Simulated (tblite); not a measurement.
# Run report: CuH₂BrO, energy and gradient calculation

System: CuH₂BrO.
Method: GFN2-xTB, R-SCC (tblite 0.8.0).

The geometry comes from this level: PBE0-D4/def2-TZVP.

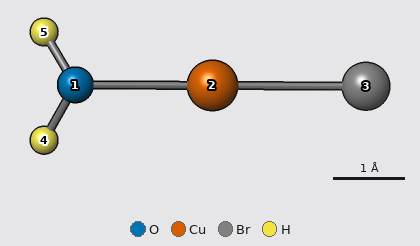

*The input geometry (ball-and-stick view, seen at a tilt; atoms are numbered from 1 in the order of the input). Sticks mark near contacts.*

Bond lengths as drawn: Br–Cu 2.20 Å, Cu–O 1.97 Å and H–O 0.96 Å.

**Results in brief**

```json
{"quantity": "outcome", "value": "converged"}
{"quantity": "total energy", "value": "−13.112237 hartree"}
{"quantity": "basis functions", "value": "24"}
{"quantity": "largest force", "value": "0.253 eV/Å"}
{"quantity": "HOMO", "value": "−9.48 eV"}
{"quantity": "LUMO", "value": "−2.27 eV"}
{"quantity": "dipole moment", "value": "12.55 D"}
{"quantity": "hardware", "value": "1 thread of Intel Xeon @ 2.70GHz, 189 GiB of memory available, shared host"}
{"quantity": "peak memory", "value": "0.067 GiB"}
```

**The input (calc.py)**
```python
# GFN2-xTB energy and gradient
import json
import numpy as np
from tblite.interface import Calculator
from tblite.interface import symbols_to_numbers

symbols = list(map(str, np.loadtxt("input.xyz", skiprows=2, usecols=0, dtype=str, ndmin=1)))
numbers = np.array(symbols_to_numbers(symbols))
positions = np.loadtxt("input.xyz", skiprows=2, usecols=(1, 2, 3), ndmin=2) / 0.52917721

calc = Calculator("GFN2-xTB", numbers, positions, charge=0, uhf=0)
calc.set("verbosity", 0)
calc.set("accuracy", 0.1)
sp = calc.singlepoint()

print(f"total energy: {sp.get('energy') * 627.5095:.8f} kcal/mol")
eps = np.atleast_2d(sp.get("orbital-energies")) * 27.211386
occ = np.atleast_2d(sp.get("orbital-occupations"))
filled = occ.sum(axis=0) if eps.shape[0] == 1 else occ[0]
homo = np.nonzero(filled > 0.5)[0].max()
print("  MO   occupation   energy/eV")
for i in range(max(0, homo - 4), min(eps.shape[1], homo + 5)):
    print(f"{i + 1:4d} {filled[i]:10.4f} {eps[0, i]:12.4f}")
mu = sp.get("dipole") * 2.541746
print(f"dipole: {np.linalg.norm(mu):.4f} D, components " + " ".join(f"{c:.4f}" for c in mu))
q = sp.get("charges")
g = sp.get("gradient")
print("atom     charge      dE/dx        dE/dy        dE/dz   (Eh/bohr)")
for i, s in enumerate(symbols):
    print(f"{s:<2}{i + 1:<3} {q[i]:9.4f} {g[i, 0]:12.7f} {g[i, 1]:12.7f} {g[i, 2]:12.7f}")
print(f"gradient norm {np.linalg.norm(g):.6f} Eh/bohr")
out = {k: np.asarray(sp.get(k)).tolist() for k in ("energy", "gradient", "charges", "dipole", "orbital-energies", "orbital-occupations")}
out.update(symbols=symbols, positions=(positions * 0.529177210903).tolist())
json.dump(out, open("results.json", "w"))
```

**File input.xyz**
```
5
start geometry
O     -0.686600     0.719300    -0.367700
Cu     0.704500    -0.400800     0.454100
Br     2.253500    -1.680400     1.359400
H     -1.593400     0.469800    -0.164100
H     -0.628000     0.818300    -1.323100
```

Launch command:
```bash
python calc.py
```

**Output**
```
total energy: -8228.05334261 kcal/mol
  MO   occupation   energy/eV
   9     2.0000      -9.7794
  10     2.0000      -9.7793
  11     2.0000      -9.7154
  12     2.0000      -9.4868
  13     2.0000      -9.4753
  14     0.0000      -2.2732
  15     0.0000      -0.9727
  16     0.0000      -0.8661
  17     0.0000       2.0814
dipole: 12.5483 D, components -9.2798 6.0286 -5.9161
atom     charge      dE/dx        dE/dy        dE/dz   (Eh/bohr)
O 1     -0.4452    0.0028486   -0.0038229    0.0012399
Cu2      0.2378   -0.0020192    0.0024552   -0.0009439
Br3     -0.4503    0.0020251   -0.0015511    0.0012201
H 4      0.3288    0.0009379    0.0023132   -0.0035913
H 5      0.3288   -0.0037923    0.0006057    0.0020753
gradient norm 0.009025 Eh/bohr
```

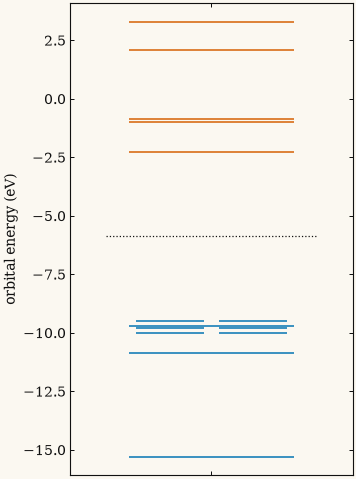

*Orbital energies near the frontier; the dotted line parts filled from empty levels, and levels within 0.02 eV of each other stand side by side.*

Highest filled −9.48 eV, lowest empty −2.27 eV, 7.21 eV apart.

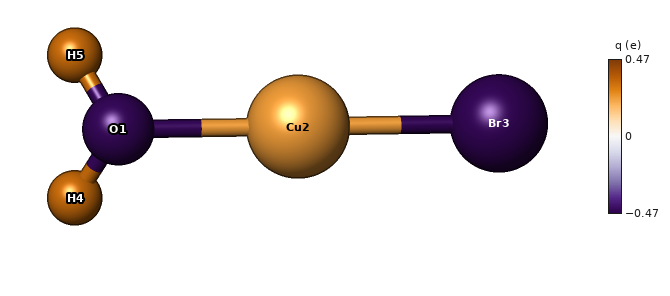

*Mulliken charges, as the colour of each atom (ball-and-stick view, seen at a tilt; atoms are numbered from 1 in the order of the input).*

By element: O −0.45, Cu +0.24, Br −0.45 and H +0.33 e.

Timing: the tblite run behind this (5 atoms in its input) needed 0.25 s on one thread of Intel Xeon at 2.7 GHz. The machine was shared with other jobs, which can slow a run.
